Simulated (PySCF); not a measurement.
# Excited-state calculation, with input and output: C$_{2}$H$_{7}$BN$_{2}$Si

The run: excited-state calculation of C$_{2}$H$_{7}$BN$_{2}$Si, SMILES C#CBN[SiH2]N. Method and program: TDDFT CAM-B3LYP/def2-SVPD, vertical, gas phase, core orbitals frozen in the response (PySCF 2.14.0).

The geometry comes from this level: GFN2-xTB. It belongs to a series of runs on one base structure; here: H on B replaced by ethynyl.

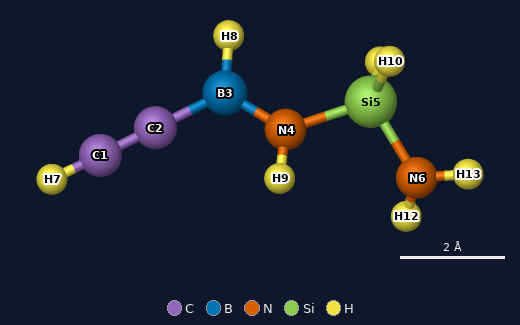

Fig. 1: The input geometry (ball-and-stick view, seen on its broad side; atoms are numbered from 1 in the order of the input).

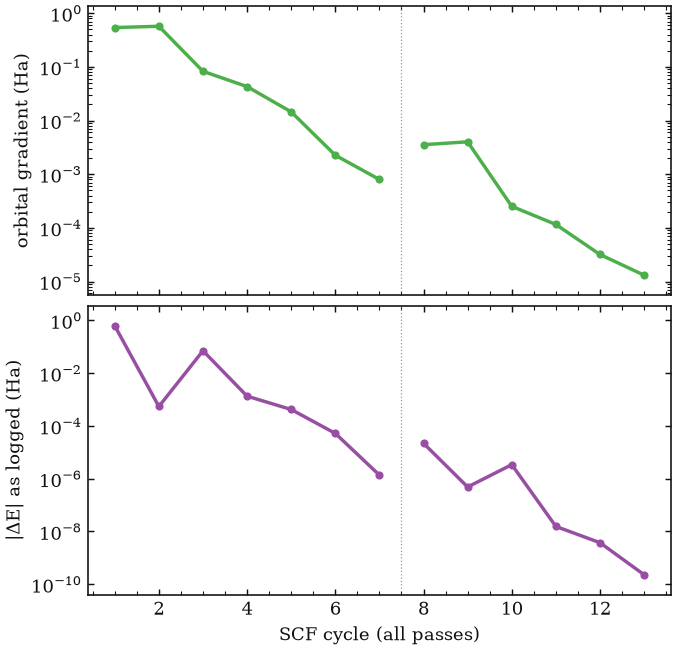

Fig. 2: Convergence of the self-consistent field: orbital gradient and size of the energy change against the SCF cycle. The dotted line marks the change from a coarse to the final integration grid. The first 7 cycles use a coarse grid, the final grid takes over at cycle 8, and the field converges after 13 cycles in all.

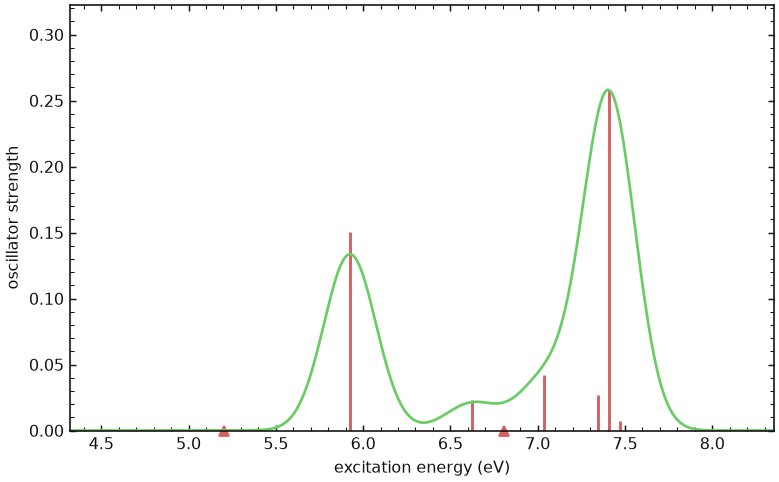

Fig. 3: Computed excitations as sticks (degenerate states added up, dark ones marked on the axis), with a Gaussian envelope of 0.35 eV full width at half maximum, scaled to the tallest. Of the 8 states the lowest lies at 5.20 eV (f = 0.000); the strongest line is at 7.41 eV, or 167 nm (f = 0.258).

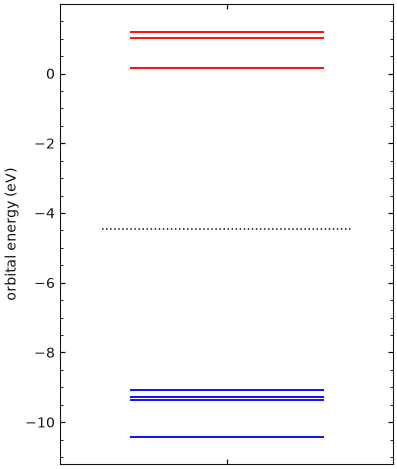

Fig. 4: Orbital energies near the frontier; the dotted line parts filled from empty levels, and levels within 0.02 eV of each other stand side by side. Highest filled −9.08 eV, lowest empty 0.16 eV, 9.24 eV apart.

These pictures come from the run below.

The input
```
{"job": {"kind": "uv", "xc": "CAM-B3LYP", "basis": "def2-SVPD", "nstates": 8, "ntriplets": 3}, "charge": 0, "multiplicity": 1}
C      3.663762     0.316747    -0.348224
C      2.577571    -0.181528    -0.201939
B      1.205341    -0.804727    -0.017137
N      0.074949     0.011520     0.066239
Si    -1.586829    -0.428606     0.335969
N     -2.432117     1.036480    -0.004712
H      4.617602     0.742697    -0.476094
H      1.079375    -1.969193     0.049489
H      0.237177     1.008299     0.023466
H     -1.857885    -0.715667     1.746674
H     -1.896681    -1.581642    -0.519693
H     -2.273685     1.494803    -0.888660
H     -3.412971     1.071304     0.216893
```

The first line tells a small driver script what to run in PySCF; the rest is the geometry in Å.

Launched with:
```bash
OMP_NUM_THREADS=1 python <driver script> task.json out
```

The program's output
```
coarse grid: 11352 points
cycle   1  E = -503.8170004275  dE =  6.224e-01  |g| = 5.403e-01  |ddm| = 1.074e+01
cycle   2  E = -503.8164549447  dE =  5.455e-04  |g| = 5.715e-01  |ddm| = 2.199e+00
cycle   3  E = -503.8870494955  dE = -7.059e-02  |g| = 8.271e-02  |ddm| = 8.069e-01
cycle   4  E = -503.8883920452  dE = -1.343e-03  |g| = 4.292e-02  |ddm| = 2.261e-01
cycle   5  E = -503.8888122231  dE = -4.202e-04  |g| = 1.449e-02  |ddm| = 9.745e-02
cycle   6  E = -503.8888643933  dE = -5.217e-05  |g| = 2.255e-03  |ddm| = 3.056e-02
cycle   7  E = -503.8888657612  dE = -1.368e-06  |g| = 7.981e-04  |ddm| = 7.705e-03
final grid: 105144 points
cycle   8  E = -503.9589668554  dE = -2.196e-05  |g| = 3.550e-03  |ddm| = 1.371e-01
cycle   9  E = -503.9589663707  dE =  4.847e-07  |g| = 4.019e-03  |ddm| = 1.661e-02
cycle  10  E = -503.9589697823  dE = -3.412e-06  |g| = 2.519e-04  |ddm| = 5.130e-03
cycle  11  E = -503.9589697978  dE = -1.553e-08  |g| = 1.159e-04  |ddm| = 8.623e-04
cycle  12  E = -503.9589698016  dE = -3.759e-09  |g| = 3.192e-05  |ddm| = 2.972e-04
cycle  13  E = -503.9589698018  dE = -2.293e-10  |g| = 1.315e-05  |ddm| = 5.414e-05
converged SCF energy = -503.9589698018

Static polarisability (au): isotropic 78.593, principal 58.801 69.920 107.058

Singlet excitations
state   eV       nm        f      main configurations
  1   5.2036    238.3   0.00015   H-2->L 0.61, H-1->L 0.25, H->L 0.09
  2   5.9247    209.3   0.15073   H-1->L 0.38, H->L 0.32
  3   6.6237    187.2   0.02321   H->L+1 0.55, H-2->L+1 0.18, H-1->L+1 0.15
  4   6.8073    182.1   0.00047   H->L+2 0.15, H-1->L+2 0.13, H-1->L+5 0.10
  5   7.0368    176.2   0.04200   H->L 0.49, H-2->L 0.18, H-3->L 0.12
  6   7.3460    168.8   0.02703   H->L+2 0.36, H-3->L 0.14
  7   7.4101    167.3   0.25814   H-3->L 0.35, H->L+2 0.18, H-1->L 0.17
  8   7.4707    166.0   0.00694   H-4->L 0.85

Triplet excitations (Tamm-Dancoff, eV): 4.5478 4.8462 5.6572
```

Key numbers

- outcome: converged
- total energy: −503.958970 hartree
- HOMO: −9.08 eV
- LUMO: 0.16 eV
- dipole moment: 2.17 D
- mean polarisability: 78.59 a.u.
- lowest singlet excitation: 5.20 eV
- hardware: 1 CPU thread, shared host
- wall time: 30 s
- peak memory: 0.76 GiB

Hardware used: one thread of Arm Neoverse V1. The machine was shared with other jobs.
